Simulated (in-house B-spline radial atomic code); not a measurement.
Np⁶⁴⁺ (Z = 93, 29 electrons); electrons: [Ar] 3d10 4s1 (high spin). The calculation used an in-house B-spline radial code at this level: scalar-relativistic (spin-free one-electron X2C) RPBE, spin-polarised, spherical fractional occupations, Fermi nucleus, basis-set limit. Radial functions and radii carry no picture-change correction.

Wanted: the number of electrons inside radius r (solid) and the radial density 4πr²ρ (dashed).

The count levels off at 29 electrons. Half of them lie within 0.103 bohr, 90 % within 0.203 bohr and 99 % within 0.339 bohr. The radial density has minima at 0.017 and 0.078 bohr, where the count stands at 2.0 and 11.1; these part the shells that the density resolves.

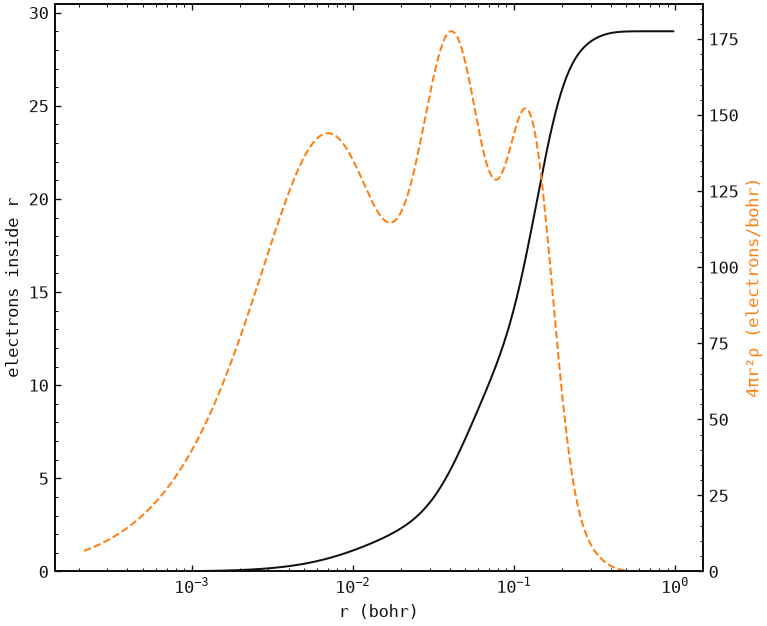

The run behind this took 0.18 s (wall time) on one thread (processor not recorded).
